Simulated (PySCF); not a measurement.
**Run report: NF₃, geometry relaxation**

NF₃ (nitrogen trifluoride), SMILES FN(F)F, computed with PBE0-D3(BJ)/def2-SVP geometry optimisation, gas phase (PySCF 2.14.0).

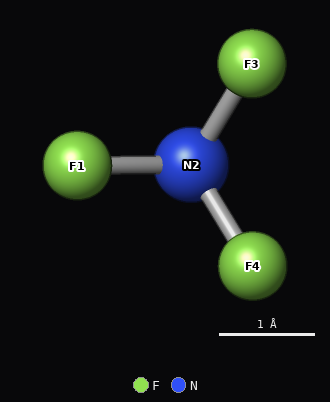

*The input geometry (ball-and-stick view, seen on its broad side; atoms are numbered from 1 in the order of the input).*

Bond lengths as drawn: F–N 1.36 Å.

The input:
```
{"job": {"xc": "PBE0", "basis": "def2-SVP", "d3": "d3bj", "grid": 1, "kind": "geom"}, "charge": 0, "multiplicity": 1}
F      1.203455    -0.276217    -0.153851
N      0.003956     0.000891     0.421911
F     -0.351783     1.179834    -0.152357
F     -0.835160    -0.894963    -0.161412
```

The first line tells a small driver script what to run in PySCF; the rest is the geometry in Å.

Run on 1 CPU thread, shared host.

Command:
```bash
OMP_NUM_THREADS=1 python <driver script> task.json out
```

Log:
```
step   0  E = -353.46267411  max force = 0.008020
step   1  E = -353.46296134  max force = 0.003918
step   2  E = -353.46288112  max force = 0.006379
step   3  E = -353.46299517  max force = 0.001251
step   4  E = -353.46300161  max force = 0.000107
optimisation converged
```

Trajectory as extended XYZ (Å, eV, eV/Å), 5 frames, from step=0 to step=4:
```
4
Properties=species:S:1:pos:R:3:forces:R:3 step=0 energy=-9618.20927
F     1.2035   -0.2762   -0.1538   -0.4124   0.0947  -0.0554
N     0.0040    0.0009    0.4219    0.0030  -0.0074   0.1653
F    -0.3518    1.1798   -0.1524    0.1263  -0.3958  -0.0602
F    -0.8352   -0.8950   -0.1614    0.2831   0.3085  -0.0497
4
Properties=species:S:1:pos:R:3:forces:R:3 step=1 energy=-9618.21709
F     1.1539   -0.3895   -0.1616    0.0985  -0.0285   0.0632
N     0.0057    0.0023    0.4344    0.0006   0.0089  -0.2015
F    -0.2299    1.1935   -0.1600   -0.0245   0.0880   0.0694
F    -0.9091   -0.7968   -0.1587   -0.0745  -0.0684   0.0689
4
Properties=species:S:1:pos:R:3:forces:R:3 step=2 energy=-9618.21490
F     1.1639   -0.3891   -0.1586   -0.1431   0.0517  -0.1128
N     0.0063    0.0025    0.4219   -0.0004   0.0047   0.3280
F    -0.2356    1.2016   -0.1560    0.0256  -0.1501  -0.1089
F    -0.9140   -0.8056   -0.1530    0.1179   0.0937  -0.1063
4
Properties=species:S:1:pos:R:3:forces:R:3 step=3 energy=-9618.21801
F     1.1595   -0.3872   -0.1609   -0.0214   0.0118  -0.0251
N     0.0063    0.0026    0.4282   -0.0004   0.0039   0.0643
F    -0.2352    1.1969   -0.1582    0.0008  -0.0265  -0.0211
F    -0.9101   -0.8029   -0.1550    0.0210   0.0109  -0.0182
4
Properties=species:S:1:pos:R:3:forces:R:3 step=4 energy=-9618.21818
F     1.1595   -0.3833   -0.1626    0.0032   0.0036  -0.0037
N     0.0069    0.0029    0.4297    0.0007   0.0019   0.0017
F    -0.2389    1.1951   -0.1590   -0.0055  -0.0010  -0.0009
F    -0.9070   -0.8053   -0.1539    0.0016  -0.0045   0.0029
```

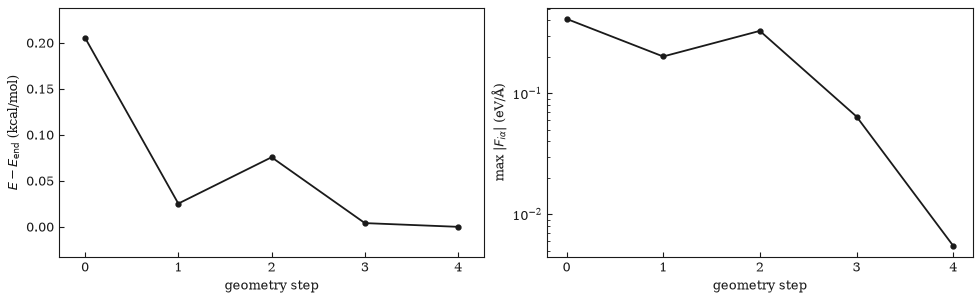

*Progress of the relaxation, step by step (steps are counted from 0).*

Over 4 geometry steps the energy falls by 0.21 kcal/mol. Largest force component: 0.41 eV/Å at the start, 0.0055 eV/Å at the end. The largest moves after the best rigid fit, 0.013 Å, are those of F1, F3 and F4. By element the largest moves are F 0.013 Å, N 0.008 Å. Among the contacts that change: F1–N2 1.359 → 1.352 Å. (Atoms are counted from 1 in the order of the input.)

Summary:

- outcome: converged
- total energy: −353.463002 hartree
- dipole moment: 0.06 D
- point group: C3v
- wall time: 4.1 s
- peak memory: 0.27 GiB

Hardware: one thread of Arm Neoverse V1. The machine was shared with other jobs.
